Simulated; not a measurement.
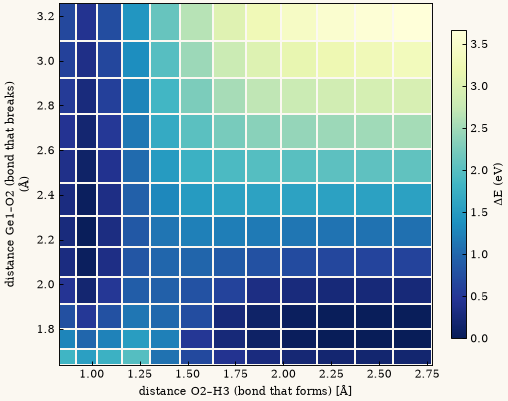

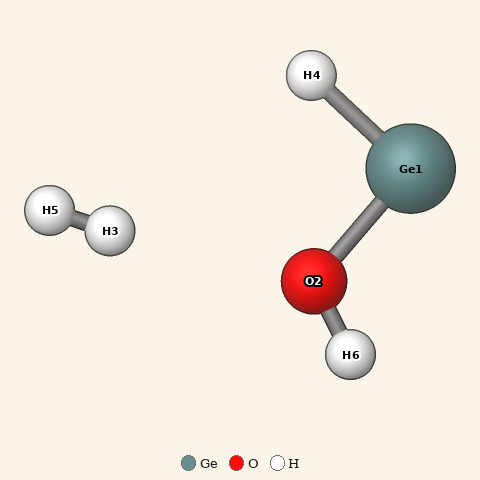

Energy landscape of the reacting system GeH4O (fragments GeH₂O + H₂ where the first distance is long, GeH₂ + H₂O where the second is long). First axis: distance O2–H3 (bond that forms). Second axis: distance Ge1–O2 (bond that breaks). Relaxed at each point: all other coordinates. Grid: 12 × 12 points. Points are written as (first, second). All energies are given in eV relative to the lowest grid point. Energies and slopes of some neighbouring points disagree (a jump in structure or state, or too coarse a mesh). The reference is spin-restricted, so regions where a bond is pulled apart into radicals lie too high. These are results of RKS PBE0-D4/def2-TZVP, not measurements.

The picture shows one coloured cell a grid point. The second picture is the structure at the lowest point.

Question: What does the map say about the system?

Answer: The lowest grid point is at (2.471 Å, 1.749 Å). Some other grid points that lie below all their computed neighbours, which need not make them true minima: (0.963 Å, 2.234 Å) (0.017 eV higher). The highest grid point, (2.673 Å, 3.174 Å), lies 3.66 eV above the lowest.

The values on the grid:

```csv
"second ↓, first →",0.873,0.963,1.087,1.228,1.381,1.545,1.717,1.896,2.082,2.274,2.471,2.673
3.174,0.68,0.43,0.74,1.44,2.11,2.65,3.02,3.27,3.43,3.53,3.61,3.66
3.006,0.61,0.36,0.67,1.36,1.99,2.47,2.80,3.00,3.14,3.22,3.28,3.33
2.841,0.54,0.28,0.59,1.26,1.84,2.26,2.53,2.70,2.80,2.86,2.91,2.95
2.681,0.45,0.20,0.50,1.15,1.67,2.03,2.24,2.36,2.42,2.47,2.50,2.52
2.527,0.37,0.12,0.42,1.04,1.49,1.77,1.91,1.98,2.01,2.03,2.05,2.06
2.377,0.31,0.05,0.35,0.93,1.30,1.49,1.56,1.58,1.58,1.57,1.57,1.57
2.234,0.27,0.02,0.32,0.86,1.13,1.22,1.21,1.17,1.13,1.10,1.09,1.08
2.098,0.31,0.05,0.36,0.84,0.99,0.98,0.88,0.79,0.71,0.66,0.64,0.62
1.970,0.46,0.20,0.49,0.92,0.94,0.80,0.62,0.34,0.28,0.26,0.25,0.26
1.852,0.77,0.50,0.78,1.14,1.01,0.74,0.25,0.12,0.05,0.02,0.01,0.02
1.749,1.26,0.99,1.24,1.52,1.23,0.50,0.25,0.11,0.04,0.01,0.00,0.00
1.674,1.83,1.55,1.77,1.98,1.10,0.69,0.44,0.29,0.22,0.19,0.18,0.18
```

Each point was launched as `dft run input.yaml --threads 1 --pin off --max-ram 2560MiB --backend cpu --events-out ev --progress --plain --runs-dir out`. The whole map (144 points run) took 24 min on 1 thread of Arm Neoverse V2 (shared host).
